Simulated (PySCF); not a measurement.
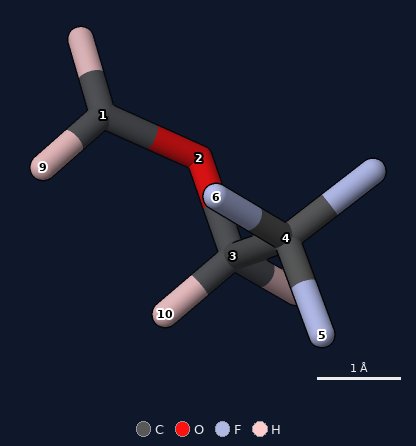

Figure 1. The input geometry (stick view, seen at a tilt; atoms are numbered from 1 in the order of the input). Bond lengths as drawn: C–C 1.54 Å, C–F 1.33 to 1.34 Å, C–H 1.07 to 1.10 Å and C–O 1.37 to 1.39 Å.

## C3H4F3O: geometry relaxation

System: C3H4F3O, multiplicity 2, SMILES [CH2]OCC(F)(F)F.
Method: PBE0-D3(BJ)/def2-SVP geometry optimisation, gas phase (PySCF 2.14.0).

**Input file**
```
{"job": {"xc": "PBE0", "basis": "def2-SVP", "d3": "d3bj", "grid": 1, "kind": "geom"}, "charge": 0, "multiplicity": 2}
C      1.564655    -0.343952     0.156790
O      0.621100    -0.159220    -0.815252
C     -0.479889     0.619478    -0.477661
C     -1.512809    -0.161032     0.352845
F     -2.581549     0.611232     0.609567
F     -1.029972    -0.556748     1.534476
F     -1.959248    -1.248693    -0.276734
H      2.386777    -0.949631    -0.160131
H      1.643119     0.362035     0.962230
H     -0.200974     1.508490     0.106498
H     -0.970136     0.919690    -1.408415
```

The first line tells a small driver script what to run in PySCF; the rest is the geometry in Å.

Command:
```bash
OMP_NUM_THREADS=1 python <driver script> task.json out
```

**The program's output**
```
step   0  E = -490.54722410  max force = 0.016883
step   1  E = -490.54750048  max force = 0.007189
step   2  E = -490.54744482  max force = 0.009973
step   3  E = -490.54851068  max force = 0.002511
step   4  E = -490.54863625  max force = 0.001693
step   5  E = -490.54866905  max force = 0.001021
step   6  E = -490.54868563  max force = 0.000593
step   7  E = -490.54869486  max force = 0.000476
step   8  E = -490.54870146  max force = 0.000342
optimisation converged
```

**Trajectory as extended XYZ (Å, eV, eV/Å), 9 frames, from step=0 to step=8**
```
11
Properties=species:S:1:pos:R:3:forces:R:3 step=0 energy=-13348.46988
C     1.5647   -0.3439    0.1568   -0.8682  -0.1004  -0.7196
O     0.6211   -0.1592   -0.8153    0.3243  -0.0095   0.4342
C    -0.4799    0.6195   -0.4777   -0.2987  -0.6298   0.4156
C    -1.5128   -0.1610    0.3528   -0.3233  -0.0675   0.1217
F    -2.5816    0.6112    0.6096    0.2999   0.0772  -0.1947
F    -1.0300   -0.5567    1.5345    0.1365   0.1152  -0.1816
F    -1.9592   -1.2487   -0.2767    0.2406   0.1714  -0.0893
H     2.3868   -0.9496   -0.1601    0.5892  -0.4149  -0.2356
H     1.6431    0.3620    0.9622   -0.0338   0.5414   0.5126
H    -0.2010    1.5085    0.1065    0.0260   0.1952   0.0334
H    -0.9701    0.9197   -1.4084   -0.0926   0.1216  -0.0967
11
Properties=species:S:1:pos:R:3:forces:R:3 step=1 energy=-13348.47740
C     1.4185   -0.6311    0.5729    0.3324   0.0583  -0.2291
O     0.7945   -0.1885   -0.5411   -0.3697   0.0626   0.0046
C    -0.2850    0.6687   -0.3735   -0.1415   0.1143  -0.3106
C    -1.5935   -0.0266   -0.0232    0.2436   0.1385  -0.3235
F    -2.5738    0.8820   -0.1003   -0.0406  -0.0717   0.1629
F    -1.5965   -0.5474    1.1987   -0.0447  -0.0220   0.0513
F    -1.8639   -0.9950   -0.8952   -0.0364  -0.0580   0.1127
H     2.2934   -1.2200    0.2835    0.0048  -0.0811   0.3345
H     1.4566    0.0542    1.4325   -0.0370  -0.1111   0.0168
H    -0.0957    1.4574    0.3772    0.0161  -0.0466   0.0565
H    -0.4701    1.1512   -1.3478    0.0731   0.0169   0.1240
11
Properties=species:S:1:pos:R:3:forces:R:3 step=2 energy=-13348.47588
C     1.4226   -0.6266    0.5291   -0.1335   0.5012   0.5128
O     0.7895   -0.1713   -0.5795    0.2520  -0.3886  -0.0993
C    -0.2866    0.6849   -0.3892   -0.0631   0.0310  -0.1747
C    -1.5800   -0.0264   -0.0238    0.0456   0.0585  -0.1870
F    -2.5762    0.8667   -0.0590   -0.0006  -0.0073   0.0858
F    -1.5510   -0.5632    1.1917    0.0048  -0.0303   0.0809
F    -1.8645   -0.9902   -0.8959    0.0131  -0.0216   0.0500
H     2.2960   -1.2702    0.3995   -0.1698   0.0179  -0.4389
H     1.4083    0.0570    1.3899   -0.0334  -0.1295   0.0711
H    -0.0888    1.4616    0.3719    0.0161  -0.0466   0.0519
H    -0.4847    1.1826   -1.3507    0.0688   0.0151   0.0475
11
Properties=species:S:1:pos:R:3:forces:R:3 step=3 energy=-13348.50489
C     1.4049   -0.6179    0.5474    0.0977   0.1291   0.1217
O     0.7911   -0.1732   -0.5754    0.0796  -0.1258   0.0621
C    -0.2827    0.6876   -0.3999   -0.0962   0.0501  -0.1174
C    -1.5711   -0.0260   -0.0270   -0.0527   0.0325  -0.0981
F    -2.5745    0.8591   -0.0530    0.0086   0.0072   0.0158
F    -1.5305   -0.5553    1.1924    0.0330  -0.0361   0.0947
F    -1.8577   -1.0000   -0.8867    0.0184   0.0204   0.0099
H     2.2677   -1.2588    0.3588   -0.0581  -0.0131  -0.0934
H     1.3959    0.0410    1.4266   -0.0653  -0.0512  -0.0333
H    -0.0862    1.4635    0.3625    0.0022  -0.0269   0.0303
H    -0.4726    1.1849   -1.3618    0.0329   0.0137   0.0079
11
Properties=species:S:1:pos:R:3:forces:R:3 step=4 energy=-13348.50830
C     1.4065   -0.6135    0.5510    0.0871   0.0247   0.0126
O     0.7935   -0.1753   -0.5736   -0.0482  -0.0241   0.0119
C    -0.2834    0.6867   -0.4082   -0.0061   0.0367  -0.0099
C    -1.5705   -0.0248   -0.0273    0.0166   0.0265  -0.0780
F    -2.5736    0.8608   -0.0451    0.0175  -0.0308   0.0176
F    -1.5153   -0.5527    1.1945   -0.0119  -0.0119   0.0150
F    -1.8608   -0.9998   -0.8839   -0.0211   0.0129   0.0262
H     2.2684   -1.2506    0.3491   -0.0175  -0.0063   0.0059
H     1.3740    0.0284    1.4399   -0.0339  -0.0188  -0.0147
H    -0.0874    1.4597    0.3575   -0.0009   0.0018   0.0074
H    -0.4669    1.1859   -1.3703    0.0186  -0.0108   0.0061
11
Properties=species:S:1:pos:R:3:forces:R:3 step=5 energy=-13348.50920
C     1.4106   -0.6094    0.5506    0.0459  -0.0026  -0.0176
O     0.7931   -0.1787   -0.5744   -0.0525  -0.0056   0.0018
C    -0.2828    0.6860   -0.4124    0.0214   0.0053   0.0230
C    -1.5698   -0.0239   -0.0285   -0.0166  -0.0006  -0.0127
F    -2.5722    0.8614   -0.0360    0.0086   0.0115  -0.0061
F    -1.5088   -0.5543    1.1930    0.0121  -0.0089   0.0081
F    -1.8697   -0.9977   -0.8822    0.0036   0.0116  -0.0071
H     2.2744   -1.2429    0.3492    0.0011  -0.0039   0.0221
H     1.3566    0.0215    1.4450   -0.0128  -0.0049  -0.0005
H    -0.0853    1.4579    0.3543   -0.0096   0.0038  -0.0064
H    -0.4616    1.1850   -1.3749   -0.0012  -0.0057  -0.0046
11
Properties=species:S:1:pos:R:3:forces:R:3 step=6 energy=-13348.50965
C     1.4160   -0.6054    0.5497    0.0056  -0.0067  -0.0157
O     0.7902   -0.1844   -0.5746   -0.0266  -0.0038   0.0048
C    -0.2831    0.6836   -0.4138    0.0305  -0.0018   0.0148
C    -1.5708   -0.0232   -0.0287    0.0114  -0.0002   0.0130
F    -2.5695    0.8659   -0.0290   -0.0027   0.0028   0.0020
F    -1.5043   -0.5586    1.1911   -0.0097  -0.0007  -0.0156
F    -1.8767   -0.9924   -0.8848   -0.0068   0.0051  -0.0057
H     2.2825   -1.2357    0.3518    0.0063   0.0007   0.0146
H     1.3447    0.0179    1.4475    0.0021  -0.0006   0.0031
H    -0.0843    1.4561    0.3520   -0.0048   0.0043  -0.0100
H    -0.4602    1.1810   -1.3774   -0.0054   0.0010  -0.0053
11
Properties=species:S:1:pos:R:3:forces:R:3 step=7 energy=-13348.50990
C     1.4207   -0.6025    0.5501   -0.0162  -0.0030  -0.0061
O     0.7874   -0.1908   -0.5737   -0.0030  -0.0082   0.0075
C    -0.2828    0.6808   -0.4139    0.0104  -0.0057   0.0033
C    -1.5726   -0.0226   -0.0292    0.0043  -0.0062   0.0245
F    -2.5683    0.8698   -0.0226    0.0012   0.0112   0.0006
F    -1.5059   -0.5652    1.1876   -0.0005   0.0039  -0.0151
F    -1.8847   -0.9861   -0.8894   -0.0028   0.0006  -0.0131
H     2.2898   -1.2301    0.3555    0.0043   0.0014   0.0011
H     1.3426    0.0202    1.4474    0.0060   0.0020   0.0040
H    -0.0823    1.4542    0.3503   -0.0022   0.0037  -0.0043
H    -0.4595    1.1773   -1.3783   -0.0013   0.0004  -0.0025
11
Properties=species:S:1:pos:R:3:forces:R:3 step=8 energy=-13348.51008
C     1.4228   -0.6002    0.5516   -0.0167  -0.0049   0.0037
O     0.7846   -0.1968   -0.5724    0.0148  -0.0093   0.0064
C    -0.2828    0.6782   -0.4140   -0.0052  -0.0020  -0.0045
C    -1.5740   -0.0227   -0.0297    0.0030   0.0002   0.0176
F    -2.5664    0.8732   -0.0156    0.0006   0.0082   0.0005
F    -1.5061   -0.5728    1.1833   -0.0004   0.0009  -0.0103
F    -1.8913   -0.9798   -0.8954   -0.0044   0.0027  -0.0064
H     2.2931   -1.2268    0.3596    0.0015   0.0010  -0.0066
H     1.3441    0.0261    1.4463    0.0053   0.0032   0.0018
H    -0.0806    1.4522    0.3489   -0.0014   0.0018  -0.0006
H    -0.4590    1.1742   -1.3788    0.0029  -0.0017  -0.0015
```

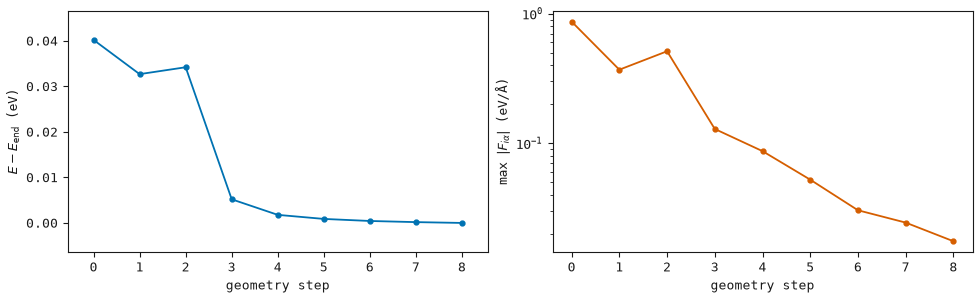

Figure 2. Progress of the relaxation, step by step (steps are counted from 0).

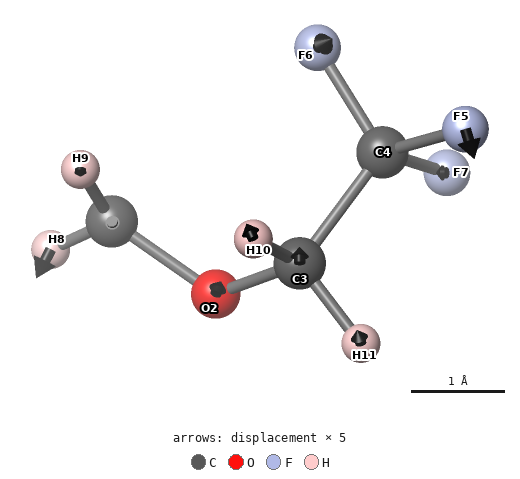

Figure 3. The starting structure with the displacements as black arrows, magnified 5 times (ball-and-stick view, seen at a tilt). The two geometries are laid on each other by the best rigid fit. The energy falls by 0.040 eV in 8 geometry steps. Largest force component: 0.87 eV/Å at the start, 0.018 eV/Å at the end. H8 moves most after the best rigid fit: 0.070 Å. Largest moves by element: H 0.070 Å, F 0.068 Å, C 0.038 Å, O 0.036 Å. Distances before and after: C1–H8 1.069 → 1.089 Å, C3–C4 1.538 → 1.519 Å, C1–O2 1.367 → 1.354 Å, C4–F5 1.343 → 1.337 Å. (Atoms are counted from 1 in the order of the input.)

**Key numbers**

```json
{"quantity": "outcome", "value": "converged"}
{"quantity": "total energy", "value": "−490.548701 hartree"}
{"quantity": "⟨S²⟩", "value": "0.754"}
{"quantity": "dipole moment", "value": "2.02 D"}
{"quantity": "point group", "value": "C1"}
{"quantity": "hardware", "value": "1 CPU thread, shared host"}
{"quantity": "wall time", "value": "73 s"}
{"quantity": "peak memory", "value": "0.49 GiB"}
```

Hardware used: one thread of Arm Neoverse V1. The machine was shared with other jobs.
